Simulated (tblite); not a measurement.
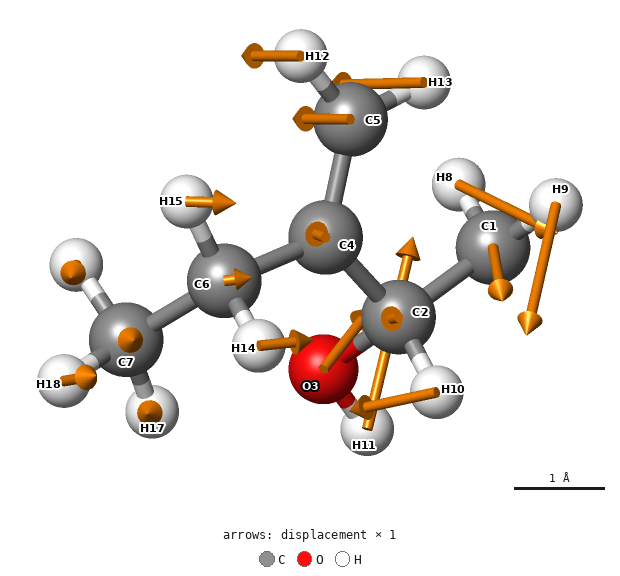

A relaxation of C$_{6}$H$_{11}$O (multiplicity 2). The starting structure is drawn; orange arrows show the displacements, at their true length. The two geometries are superimposed by the best rigid fit.

Style: ball-and-stick. Shown at a tilt.

Method: tblite 0.8.0, GFN2-xTB geometry optimisation, gas phase. 

Q: Atoms of which element are displaced furthest, and by how much?

A: Hydrogen: up to 2.27 Å, against 1.17 Å for oxygen.

Q: Describe the change and its energy.

A: After 243 geometry steps the energy has fallen by 0.845 eV. The largest move after the best rigid fit is that of an H atom, 2.27 Å. By element the largest moves are H 2.27 Å, O 1.17 Å, C 1.12 Å. Some distances before and after: C–H 1.136 → 1.087 Å, C–C 1.488 → 1.535 Å, H–O 1.007 → 0.963 Å, C–H 1.104 → 1.071 Å. Bond angles that change, for instance: C–C–H 111.0° → 120.1°, C–C–C 111.2° → 102.4°, C–C–C 123.3° → 115.5°. Among other motions, groups turn about C–O by about 110°, C–C by about 85°, C–C by about 25°.

Cost: the GFN2-xTB geometry optimisation behind this (18 atoms in its input) needed 1.2 s (wall time) on one thread of Arm Neoverse V2, with a peak memory of 0.18 GiB. The host was shared, so the time is rough.
